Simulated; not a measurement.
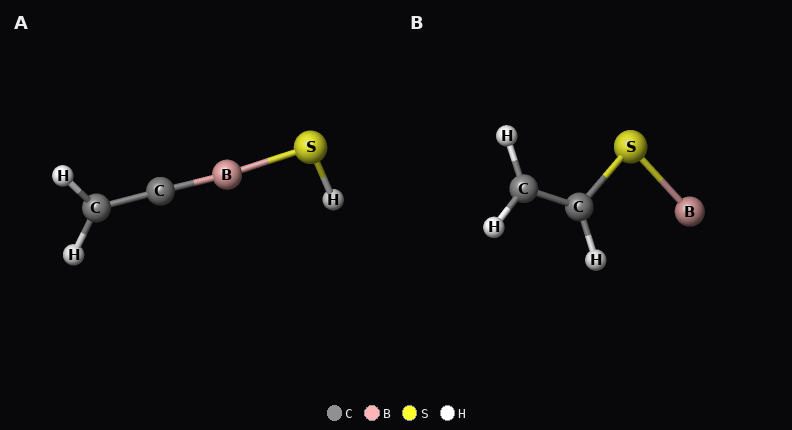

2 stationary structures of one formula. Geometries: PBE0-D4/def2-TZVP. Electronic energies: PBE0-D4/def2-TZVP, without zero-point energy. No frequency run is at hand to confirm each as a minimum. Each is one conformer, not always the lowest.

### Which is lowest in energy, and by how much?

A is lowest; B lies 157.5 kJ/mol above it (Cs).

Give E(B) − E(A) in kJ/mol at these levels too: r2SCAN-D4/def2-TZVPP; B3LYP-D4/def2-TZVPP; ωB97M-V/def2-TZVPP; RHF-CCSD(T) (frozen core)/def2-TZVPP; PBE0-D4/def2-TZVPP; PBE0-D4/def2-TZVP; PBE-D4/def2-TZVPP.

| level | E(B) − E(A) (kJ/mol) |
| --- | --- |
| r2SCAN-D4/def2-TZVPP | +169.2 |
| B3LYP-D4/def2-TZVPP | +163.7 |
| ωB97M-V/def2-TZVPP | +144.0 |
| RHF-CCSD(T) (frozen core)/def2-TZVPP | +132.4 |
| PBE0-D4/def2-TZVPP | +157.8 |
| PBE0-D4/def2-TZVP | +157.5 |
| PBE-D4/def2-TZVPP | +166.2 |

Cost: 14 timed runs behind this (inputs of 7 atoms) took 1.6 to 30 s of wall time each (median 3.1 s), on 2 threads of AMD EPYC 7R43. The hosts were shared, so the times are rough. The program was a development build.
